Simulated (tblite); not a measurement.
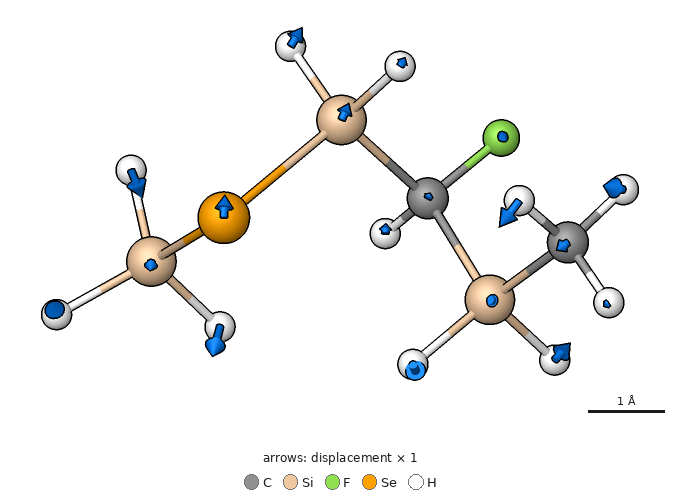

A relaxation of C2H11FSeSi3. The starting structure is drawn; blue arrows show the displacements, at their true length. The two geometries are superimposed by the best rigid fit.

The picture is a ball-and-stick view, seen at a tilt.

Computed with GFN2-xTB geometry optimisation, gas phase (tblite 0.8.0). 

Which element moves most?

Answer. Hydrogen: up to 0.62 Å, against 0.33 Å for selenium.

What happened in the run?

Answer. The largest move after the best rigid fit is that of an H atom, 0.62 Å. Largest moves by element: H 0.62 Å, Se 0.33 Å, Si 0.26 Å, C 0.21 Å, F 0.14 Å. Among the contacts that change: C–Si 1.873 → 1.914 Å, C–Si 1.892 → 1.931 Å, C–Si 1.858 → 1.892 Å, C–F 1.372 → 1.400 Å. Among the angles between lasting bonds that change: Si–Se–Si 91.8° → 102.1°, Si–C–Si 110.8° → 118.0°, F–C–H 109.4° → 104.7°. Over 128 geometry steps the energy falls by 0.234 eV. The run took 3.8 s on 1 thread of Intel(R) Xeon(R) Processor @ 2.70GHz, on a shared host.
